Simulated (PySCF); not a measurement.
NMR shielding calculation of C6H5F3

System: C6H5F3.
Method: GIAO PBE0/aug-cc-pVDZ NMR shielding, non-relativistic, gas phase (PySCF 2.14.0).

The geometry comes from this level: GFN2-xTB. It belongs to a series of runs on one base structure; here: PBE0/aug-cc-pVDZ; grid level 4. Figures and captions count atoms from 1; the log counts them from 0 in places.

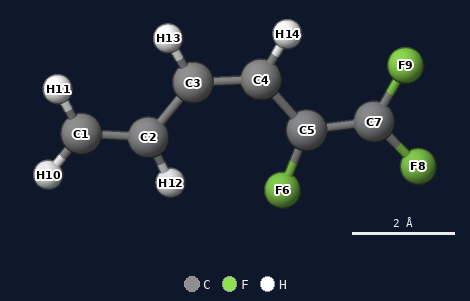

*The structure as given in the input (ball-and-stick view, seen at a tilt; atoms are numbered from 1 in the order of the input).*

Bond lengths as drawn: C–C 1.33 to 1.44 Å, C–F 1.32 to 1.35 Å and C–H 1.08 Å.

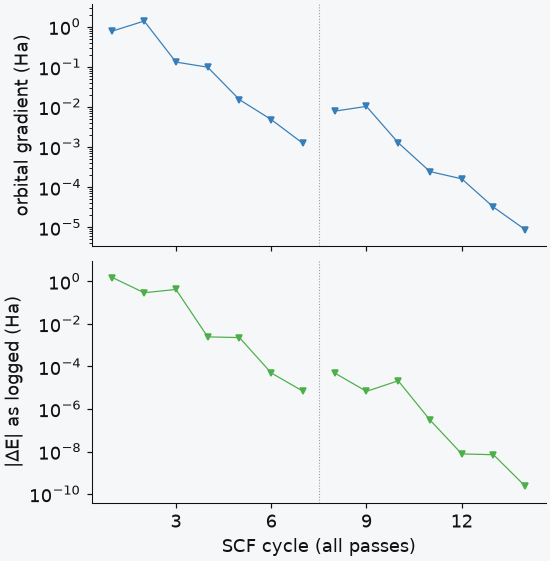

*Convergence of the self-consistent field: orbital gradient and size of the energy change against the SCF cycle. The dotted line marks the change from a coarse to the final integration grid.*

The first 7 cycles use a coarse grid, the final grid takes over at cycle 8, and the field converges after 14 cycles in all.

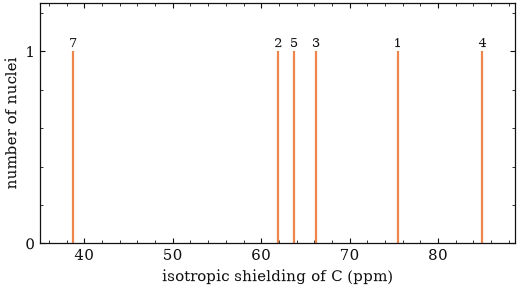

*Isotropic shieldings of the carbon nuclei in this fixed geometry, labelled by atom number; shielding grows to the right, so chemical shift grows to the left.*

The least shielded is C7 (38.7 ppm), the most shielded C4 (85.0 ppm).

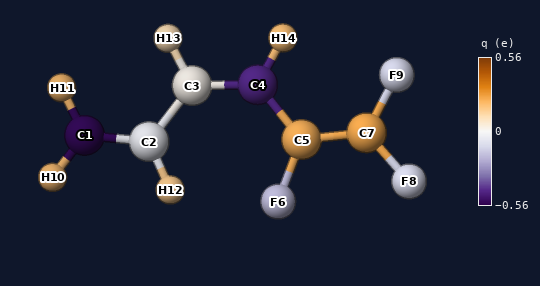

*ESP-fitted charges, as the colour of each atom (ball-and-stick view, seen on its broad side; atoms are numbered from 1 in the order of the input).*

By element: C −0.53 to +0.25, F −0.18 to −0.12 and H +0.12 to +0.21 e.

The input that produced these results follows, with the program's output.

Input
```
{"job": {"kind": "nmr", "xc": "PBE0", "basis": "aug-cc-pVDZ", "pop": true, "grid": 4}, "charge": 0, "multiplicity": 1}
C     -2.630796    -0.003848     1.136604
C     -1.344836     0.013803     0.787087
C     -0.927434    -0.051548    -0.588682
C      0.326485    -0.042676    -1.079348
C      1.569626     0.033847    -0.357313
F      1.573165     0.110456     0.988571
C      2.768836     0.033745    -0.956643
F      3.940708     0.101185    -0.343510
F      2.928891    -0.036169    -2.273950
H     -2.938749     0.044803     2.166397
H     -3.416797    -0.067369     0.401377
H     -0.585746     0.078017     1.550401
H     -1.733526    -0.115459    -1.308854
H      0.469495    -0.099259    -2.149282
```

The first line tells a small driver script what to run in PySCF; the rest is the geometry in Å.

Launch command:
```bash
OMP_NUM_THREADS=1 python <driver script> task.json out
```

Output
```
coarse grid: 12880 points
cycle   1  E = -530.4619951256  dE =  1.523e+00  |g| = 7.790e-01  |ddm| = 1.973e+01
cycle   2  E = -530.1678923315  dE =  2.941e-01  |g| = 1.384e+00  |ddm| = 6.421e+00
cycle   3  E = -530.5887687473  dE = -4.209e-01  |g| = 1.313e-01  |ddm| = 4.369e+00
cycle   4  E = -530.5912440463  dE = -2.475e-03  |g| = 9.774e-02  |ddm| = 5.875e-01
cycle   5  E = -530.5935303476  dE = -2.286e-03  |g| = 1.517e-02  |ddm| = 2.532e-01
cycle   6  E = -530.5935801628  dE = -4.982e-05  |g| = 4.841e-03  |ddm| = 9.565e-02
cycle   7  E = -530.5935870264  dE = -6.864e-06  |g| = 1.229e-03  |ddm| = 1.765e-02
final grid: 336696 points
cycle   8  E = -530.6020166179  dE = -4.933e-05  |g| = 7.841e-03  |ddm| = 5.020e-01
cycle   9  E = -530.6020098683  dE =  6.750e-06  |g| = 1.029e-02  |ddm| = 9.202e-02
cycle  10  E = -530.6020311306  dE = -2.126e-05  |g| = 1.278e-03  |ddm| = 3.535e-02
cycle  11  E = -530.6020314370  dE = -3.064e-07  |g| = 2.437e-04  |ddm| = 5.553e-03
cycle  12  E = -530.6020314447  dE = -7.739e-09  |g| = 1.608e-04  |ddm| = 1.371e-03
cycle  13  E = -530.6020314518  dE = -7.059e-09  |g| = 3.163e-05  |ddm| = 4.955e-04
cycle  14  E = -530.6020314520  dE = -2.342e-10  |g| = 8.667e-06  |ddm| = 1.397e-04
converged SCF energy = -530.6020314520

GIAO shielding tensors (ppm)
atom      isotropic    diamagn.    paramagn.     s11        s22        s33       span
  0 C       75.414     229.345    -153.931    -23.761     78.811    171.192    194.954
  1 C       61.930     179.487    -117.557    -46.684     57.867    174.606    221.290
  2 C       66.191     218.655    -152.465    -20.649     61.976    157.245    177.894
  3 C       85.012     194.736    -109.724     -5.680     92.913    167.805    173.485
  4 C       63.699     226.855    -163.156     37.804     56.949     96.343     58.539
  5 F      368.505     478.823    -110.318    311.600    360.522    433.394    121.794
  6 C       38.721     251.179    -212.458     -9.372     51.137     74.397     83.770
  7 F      286.230     464.224    -177.994    266.029    293.603    299.058     33.029
  8 F      301.063     469.456    -168.393    282.110    305.836    315.242     33.132
  9 H       26.141      34.230      -8.088     23.627     25.429     29.368      5.742
 10 H       26.114      42.622     -16.508     22.941     25.970     29.430      6.489
 11 H       23.961      26.385      -2.424     20.154     21.120     30.609     10.454
 12 H       25.273      40.373     -15.100     23.069     23.692     29.060      5.991
 13 H       25.682      36.261     -10.579     22.446     24.521     30.078      7.632
```

Results in brief

- outcome: converged
- total energy: −530.602031 hartree
- HOMO: −6.43 eV
- LUMO: −1.65 eV
- dipole moment: 1.53 D
- isotropic shielding, C: 38.7 to 85.0 ppm
- isotropic shielding, F: 286.2 to 368.5 ppm
- isotropic shielding, H: 24.0 to 26.1 ppm
- hardware: 1 CPU thread, shared host
- wall time: 88 s
- peak memory: 1 GiB

Settings noted for this run: PBE0/aug-cc-pVDZ; grid level 4.

Hardware used: one thread of Intel Xeon Platinum 8488C. The machine was shared with other jobs.
